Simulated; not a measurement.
## Nudged elastic band of CH4AlFO

CH4AlFO, computed with RKS BLYP-D4/def2-SVP.

One setting was made poor on purpose. It belongs to a series of runs on one base structure; here: band between the two ends. Figures and captions count atoms from 1; the log counts them from 0 in places.

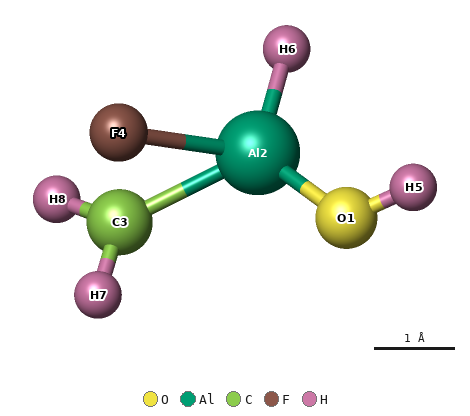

*The input geometry (ball-and-stick view, seen at a tilt; atoms are numbered from 1 in the order of the input). Sticks mark near contacts.*

The input:
```yaml
crystal:
  periodic: [false, false, false]
  atoms:
    - { symbol: O, position_ang: [-1.42776, 0.787887, -1.019003] }
    - { symbol: Al, position_ang: [-0.180983, 0.662967, 0.164888] }
    - { symbol: C, position_ang: [0.464341, -1.16006, 0.487918] }
    - { symbol: F, position_ang: [1.372893, -0.379925, -0.53299] }
    - { symbol: H, position_ang: [-1.74311, 1.633845, -1.376652] }
    - { symbol: H, position_ang: [0.351804, 1.899292, 1.001125] }
    - { symbol: H, position_ang: [0.103478, -2.037436, -0.079961] }
    - { symbol: H, position_ang: [1.151438, -1.463669, 1.298975] }
basis:
  gaussian: { orbitals: def2-SVP }
hamiltonian:
  xc: blyp
  dispersion: d4
neb:
  order_check: false
  images: 7
  f_tol: 0.05
  max_iterations: 60
  initial_path: linear
  final_atoms:
    - { symbol: O, position_ang: [-0.94325345, 1.18293567, -1.28484749] }
    - { symbol: Al, position_ang: [-0.34911485, 0.64417923, 0.2350045] }
    - { symbol: C, position_ang: [0.69938773, -1.04878378, 0.2547342] }
    - { symbol: F, position_ang: [0.82694176, -1.62185394, -1.02632494] }
    - { symbol: H, position_ang: [-1.46592437, 1.98997746, -1.42355419] }
    - { symbol: H, position_ang: [-0.6252018, 1.47103069, 1.5717131] }
    - { symbol: H, position_ang: [0.22877262, -1.79682375, 0.94011404] }
    - { symbol: H, position_ang: [1.72049336, -0.87776057, 0.67746079] }
```

Run as:
```bash
dft run input.yaml --threads 1 --pin off --max-ram 2048MiB --backend cpu --events-out ev --progress --plain --runs-dir out
```

Output:
```
Engine: dft, aarch64-unknown-linux-gnu
Functional definition: BLYP
  parameter beta = 0.0042
  parameter a = 0.04918
  parameter b = 0.132
  parameter c = 0.2533
  parameter d = 0.349
  exchange = b88_x(beta = beta)
  correlation = lyp_c(a = a, b = b, c = c, d = d)
874 factors; their error is unknown
mean field evaluation 1: about -12445.7112 eV, gradient 7.1e1 eV
mean field evaluation 2: about -12379.7286 eV, gradient 1.7e2 eV
mean field evaluation 4: about -12455.5132 eV, gradient 1.4e1 eV
mean field evaluation 8: about -12455.9897 eV, gradient 6.4e-2 eV
mean field evaluation 16: about -12455.9455 eV, gradient 3.8e-5 eV
mean field -12455.94554158 eV, -457.7475557100 hartree, gradient 3.8e-5 eV, S^2 0.000000; 0 other end points of the search recorded, 0 dependent functions left out
the calculation of the forces begins
reference -12455.94586358 eV, -457.7475675432 hartree; 20, 20 occupied and 60, 60 virtual orbitals, 874 factors
874 factors; their error is unknown
mean field evaluation 32: about -12455.8785 eV, gradient 2.4e-5 eV
mean field -12455.87850598 eV, -457.7450921971 hartree, gradient 2.4e-5 eV, S^2 0.000000; 0 other end points of the search recorded, 0 dependent functions left out
[... from here on the field's lines of each further geometry are left out, up to the last ...]
NEB iter   1: max|band force component| = 9.377e0 eV/Å  barrier→ = 2.1227 eV  barrier← = 2.0453 eV  Δτ_max = 0.1481 Å  (230 SCF iters)
NEB iter   2: max|band force component| = 2.372e0 eV/Å  barrier→ = 0.3459 eV  barrier← = 0.2685 eV  Δτ_max = 0.1270 Å  (201 SCF iters)
NEB iter   3: max|band force component| = 7.646e-1 eV/Å  barrier→ = 0.1683 eV  barrier← = 0.0909 eV  Δτ_max = 0.1029 Å  (201 SCF iters)
NEB iter   4: max|band force component| = 2.086e-1 eV/Å  barrier→ = 0.1234 eV  barrier← = 0.0460 eV  CI = image 3  Δτ_max = 0.1494 Å  (199 SCF iters)
NEB iter   5: max|band force component| = 1.744e-1 eV/Å  barrier→ = 0.1017 eV  barrier← = 0.0244 eV  CI = image 3  Δτ_max = 0.1327 Å  (199 SCF iters)
NEB iter   6: max|band force component| = 3.134e-1 eV/Å  barrier→ = 0.0994 eV  barrier← = 0.0220 eV  CI = image 4  Δτ_max = 0.0669 Å  (201 SCF iters)
NEB iter   7: max|band force component| = 3.084e-1 eV/Å  barrier→ = 0.0996 eV  barrier← = 0.0223 eV  CI = image 4  Δτ_max = 0.0669 Å  (197 SCF iters)
NEB iter   8: max|band force component| = 1.139e-1 eV/Å  barrier→ = 0.0995 eV  barrier← = 0.0221 eV  CI = image 4  Δτ_max = 0.0237 Å  (188 SCF iters)
the calculation of the forces begins
reference -12455.87565745 eV, -457.7449875155 hartree; 20, 20 occupied and 60, 60 virtual orbitals, 874 factors
874 factors; their error is unknown
mean field -12455.85648138 eV, -457.7442828081 hartree, gradient 2.2e-5 eV, S^2 0.000000; 1 other end points of the search recorded, 0 dependent functions left out
the calculation of the forces begins
reference -12455.85679351 eV, -457.7442942784 hartree; 20, 20 occupied and 60, 60 virtual orbitals, 874 factors
NEB iter   9: max|band force component| = 4.450e-2 eV/Å  barrier→ = 0.0993 eV  barrier← = 0.0219 eV  CI = image 4  Δτ_max = 0.0000 Å  (397 SCF iters)
```

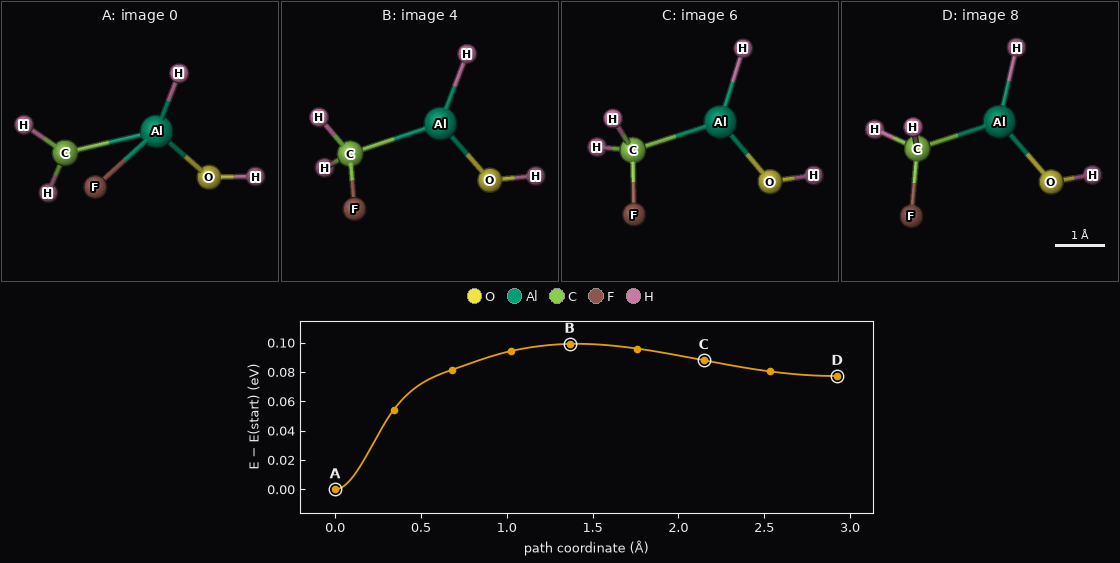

*Images of the last band (counted from 0; ball-and-stick, seen at a tilt) above the energy along the path; the line is a cubic interpolation that uses the forces.*

The highest image is number 4, 0.099 eV above the start and 0.022 eV above the end (the climbing image); the end lies 0.077 eV above the start. The path is 2.93 Å long. The band converged in 9 iterations.

```
Total energy: -12456.10052592 eV, -457.7532512796 hartree
Atom 0 at    -1.079410     1.088156    -1.186812 Å, force    -0.011162    -0.020030    -0.033316 eV/Å
Atom 1 at    -0.236384     0.707706     0.260686 Å, force     0.008728     0.009316     0.014487 eV/Å
Atom 2 at     0.573820    -1.115346     0.281625 Å, force    -0.012450     0.009877     0.011041 eV/Å
Atom 3 at     1.462909    -1.177972    -0.827050 Å, force     0.011046     0.003059    -0.013756 eV/Å
Atom 4 at    -1.479950     1.942807    -1.414365 Å, force     0.004697     0.012375     0.016857 eV/Å
Atom 5 at    -0.123799     1.767928     1.447517 Å, force     0.000672    -0.000584    -0.000566 eV/Å
Atom 6 at    -0.177530    -1.932115     0.174857 Å, force    -0.005863    -0.011711    -0.001125 eV/Å
Atom 7 at     1.152446    -1.338263     1.207840 Å, force     0.004333    -0.002300     0.006377 eV/Å
Dipole moment:    -0.271347     0.219506     0.256409 e Å
this run last wrote the band of iteration 9 to [file]
```

The last band as extended XYZ (Å, eV, eV/Å):
```
8
Properties=species:S:1:pos:R:3:forces:R:3 image=0 energy=-12456.19948
O    -1.4278    0.7879   -1.0190    0.0036   0.0008   0.0025
Al   -0.1810    0.6630    0.1649    0.0003  -0.0032  -0.0006
C     0.4643   -1.1601    0.4879   -0.0024   0.0055  -0.0011
F     1.3729   -0.3799   -0.5330   -0.0081  -0.0076   0.0072
H    -1.7431    1.6338   -1.3767    0.0000  -0.0013  -0.0012
H     0.3518    1.8993    1.0011   -0.0001   0.0012   0.0002
H     0.1035   -2.0374   -0.0800    0.0026   0.0020  -0.0045
H     1.1514   -1.4637    1.2990    0.0042   0.0025  -0.0025
8
Properties=species:S:1:pos:R:3:forces:R:3 image=1 energy=-12456.14505
O    -1.3725    0.8483   -1.0601   -0.0484  -0.0433  -0.0199
Al   -0.2308    0.6690    0.2131    0.0313   0.0341   0.0039
C     0.5234   -1.1277    0.4080   -0.0345  -0.0151   0.0397
F     1.5018   -0.6043   -0.5852   -0.0283   0.1090   0.0257
H    -1.7098    1.6971   -1.3891    0.0194   0.0123   0.0027
H     0.2403    1.9004    1.1006    0.0502  -0.0199  -0.0359
H     0.0355   -2.0115   -0.0448    0.0098  -0.0442  -0.0320
H     1.1042   -1.4284    1.3017    0.0004  -0.0328   0.0158
8
Properties=species:S:1:pos:R:3:forces:R:3 image=2 energy=-12456.11777
O    -1.3234    0.9078   -1.0913   -0.0115   0.0063  -0.0027
Al   -0.2501    0.6933    0.2365   -0.0084  -0.0027   0.0108
C     0.5703   -1.1063    0.3389   -0.0028   0.0177  -0.0137
F     1.6116   -0.8569   -0.6341    0.0118   0.0238   0.0140
H    -1.6720    1.7678   -1.3798   -0.0061  -0.0085   0.0020
H     0.1312    1.9021    1.1997    0.0277   0.0040  -0.0180
H    -0.0369   -1.9653   -0.0170   -0.0055  -0.0223  -0.0173
H     1.0612   -1.3996    1.2915   -0.0053  -0.0183   0.0248
8
Properties=species:S:1:pos:R:3:forces:R:3 image=3 energy=-12456.10507
O    -1.2084    0.9971   -1.1421   -0.0134  -0.0254  -0.0182
Al   -0.2437    0.7048    0.2500    0.0040   0.0113   0.0078
C     0.5800   -1.1069    0.3050   -0.0016  -0.0096  -0.0005
F     1.5654   -1.0373   -0.7317    0.0039   0.0102   0.0115
H    -1.5943    1.8492   -1.4029    0.0035   0.0091   0.0168
H     0.0051    1.8458    1.3353    0.0098   0.0050  -0.0077
H    -0.1112   -1.9488    0.0736    0.0034   0.0040  -0.0072
H     1.0992   -1.3611    1.2572   -0.0096  -0.0045  -0.0023
8
Properties=species:S:1:pos:R:3:forces:R:3 image=4 energy=-12456.10021
O    -1.0794    1.0882   -1.1868   -0.0112  -0.0200  -0.0333
Al   -0.2364    0.7077    0.2607    0.0087   0.0093   0.0145
C     0.5738   -1.1153    0.2816   -0.0124   0.0099   0.0110
F     1.4629   -1.1780   -0.8270    0.0110   0.0031  -0.0138
H    -1.4800    1.9428   -1.4144    0.0047   0.0124   0.0169
H    -0.1238    1.7679    1.4475    0.0007  -0.0006  -0.0006
H    -0.1775   -1.9321    0.1749   -0.0059  -0.0117  -0.0011
H     1.1524   -1.3383    1.2078    0.0043  -0.0023   0.0064
8
Properties=species:S:1:pos:R:3:forces:R:3 image=5 energy=-12456.10337
O    -0.9335    1.1885   -1.2306   -0.0018  -0.0046  -0.0244
Al   -0.2409    0.7006    0.2639    0.0032   0.0074   0.0123
C     0.5596   -1.1265    0.2638   -0.0004  -0.0020  -0.0336
F     1.3194   -1.3021   -0.9200   -0.0115   0.0005   0.0050
H    -1.3383    2.0521   -1.4133    0.0024   0.0094   0.0063
H    -0.2769    1.6622    1.5370   -0.0072  -0.0031   0.0045
H    -0.2204   -1.9246    0.3022   -0.0038  -0.0069   0.0102
H     1.2231   -1.3072    1.1412    0.0191  -0.0007   0.0197
8
Properties=species:S:1:pos:R:3:forces:R:3 image=6 energy=-12456.11136
O    -0.7825    1.2939   -1.2541    0.0044  -0.0009  -0.0173
Al   -0.2544    0.6883    0.2643   -0.0021   0.0053   0.0099
C     0.5389   -1.1403    0.2456    0.0077  -0.0007  -0.0307
F     1.1620   -1.4091   -0.9940   -0.0137  -0.0023   0.0067
H    -1.1851    2.1648   -1.4048    0.0024   0.0078   0.0047
H    -0.4341    1.5439    1.5998   -0.0098  -0.0054   0.0027
H    -0.2409   -1.9201    0.4265   -0.0056  -0.0063   0.0135
H     1.2881   -1.2785    1.0611    0.0167   0.0026   0.0104
8
Properties=species:S:1:pos:R:3:forces:R:3 image=7 energy=-12456.11905
O    -0.6264    1.3961   -1.2554    0.0042   0.0009  -0.0088
Al   -0.2775    0.6721    0.2631   -0.0030   0.0026   0.0059
C     0.5129   -1.1558    0.2271    0.0058   0.0008  -0.0190
F     0.9977   -1.5005   -1.0515   -0.0084  -0.0014   0.0048
H    -1.0169    2.2767   -1.3799    0.0020   0.0040   0.0029
H    -0.6011    1.4254    1.6329   -0.0065  -0.0041   0.0001
H    -0.2414   -1.9189    0.5415   -0.0037  -0.0048   0.0105
H     1.3448   -1.2522    0.9666    0.0097   0.0020   0.0036
8
Properties=species:S:1:pos:R:3:forces:R:3 image=8 energy=-12456.12211
O    -0.4535    1.4906   -1.2323   -0.0018  -0.0023   0.0006
Al   -0.3105    0.6538    0.2619    0.0085   0.0027  -0.0099
C     0.4795   -1.1735    0.2103   -0.0051  -0.0003  -0.0028
F     0.8337   -1.5739   -1.0935   -0.0028   0.0024   0.0129
H    -0.8214    2.3836   -1.3369    0.0002   0.0007  -0.0007
H    -0.7887    1.3185    1.6317   -0.0032  -0.0006   0.0072
H    -0.2314   -1.9234    0.6382    0.0053  -0.0014  -0.0039
H     1.3843   -1.2328    0.8649   -0.0011  -0.0012  -0.0034
```

Summary:

| quantity | value |
| --- | --- |
| outcome | converged |
| highest image above the start | 0.099 eV |
| highest image above the end | 0.022 eV |
| hardware | 1 thread of Arm Neoverse V2, 128 GiB of memory available, shared host |
| wall time | 2.3 min |
| peak memory | 0.14 GiB |

Remarks:

A deliberately poor setting: straight start. Whether the highest image is a saddle point, and of what order, was not checked.
